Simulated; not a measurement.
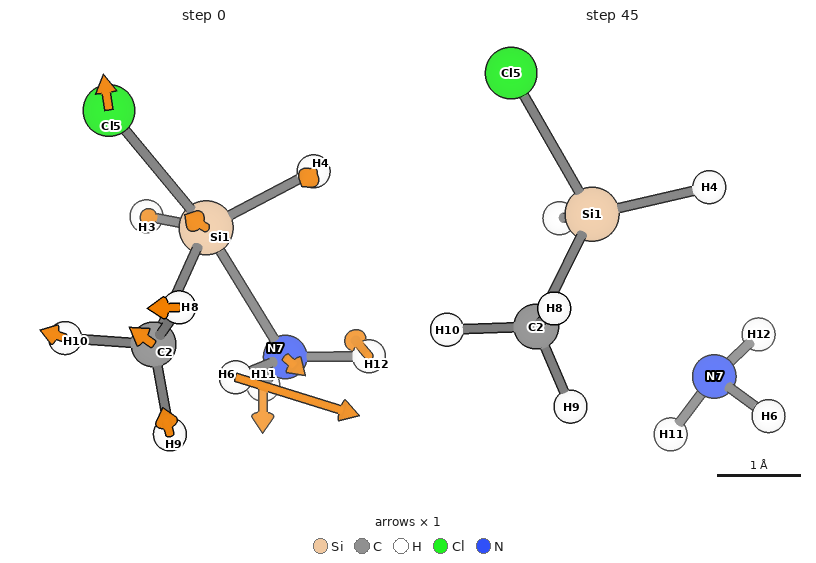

The structure of CH8ClNSi (started from a transition state, displaced along its imaginary mode) before (left) and after (right) a relaxation, at one scale. The orange arrows give the displacements, at their true length.

The picture is a ball-and-stick view, seen from a free direction.

Level of theory: RKS PBE0-D4/def2-TZVP.

The input:
```yaml
crystal:
  periodic: [false, false, false]
  atoms:
    - {symbol: Si, position_ang: [-0.881567, 0.164011, -0.312485]}
    - {symbol: C, position_ang: [0.436737, -1.125216, 0.585746]}
    - {symbol: H, position_ang: [-0.930621, 0.215166, -1.808120]}
    - {symbol: H, position_ang: [-1.581058, 1.184442, 0.533546]}
    - {symbol: Cl, position_ang: [-2.383682, -1.330334, -0.110446]}
    - {symbol: H, position_ang: [0.921478, 0.313785, 0.127311]}
    - {symbol: N, position_ang: [0.739749, 1.289122, -0.327514]}
    - {symbol: H, position_ang: [-0.078847, -1.322971, 1.522991]}
    - {symbol: H, position_ang: [1.520124, -1.061780, 0.859956]}
    - {symbol: H, position_ang: [0.365082, -1.982141, -0.078066]}
    - {symbol: H, position_ang: [1.142390, 1.520431, -1.236408]}
    - {symbol: H, position_ang: [0.730116, 2.135484, 0.243489]}
basis:
  gaussian: {orbitals: def2-TZVP}
hamiltonian: {xc: pbe0, dispersion: d4}
relax: {f_tol: 0.005, max_steps: 200}
```

Command:
```bash
dft run in.yaml --threads 4 --pin off --events-out ev --progress --plain --max-ram 9574MiB
```

Q: What changed between the two?

A: The atom that moves furthest after the best rigid fit is H6 (1.64 Å). By element the largest moves are H 1.64 Å, Si 0.48 Å, Cl 0.46 Å, C 0.39 Å, N 0.37 Å. Some distances before and after: C2–H6 1.586 → 3.462 Å, Si1–H6 1.862 → 3.318 Å, Si1–N7 1.974 → 2.750 Å, Si1–C2 2.051 → 1.864 Å. Bonds break, among them: Si1–N7 (1.97 → 2.75 Å). Bond angles that change, for instance: Si1–C2–H9 133.9° → 112.6°, C2–Si1–Cl5 88.3° → 103.7°, H6–N7–H12 120.6° → 107.2°. Over 36 accepted moves (45 points after the start) the energy falls by 160.4 kJ/mol. The largest force component goes from 1.7 to 0.0039 eV/Å. The line search rejected the trial steps at points 9, 16, 20, 22, 23, 26, 27, 37 and more of the run, counted from 0. The forces were under the threshold at step 12 (counted from 0), but the run went on from there.

Cost: the PBE0-D4/def2-TZVP run behind this (12 atoms in its input) took 1.7 min of wall time on 4 threads of Arm Neoverse V2. The host was shared, so the time is rough. The program was a development build.
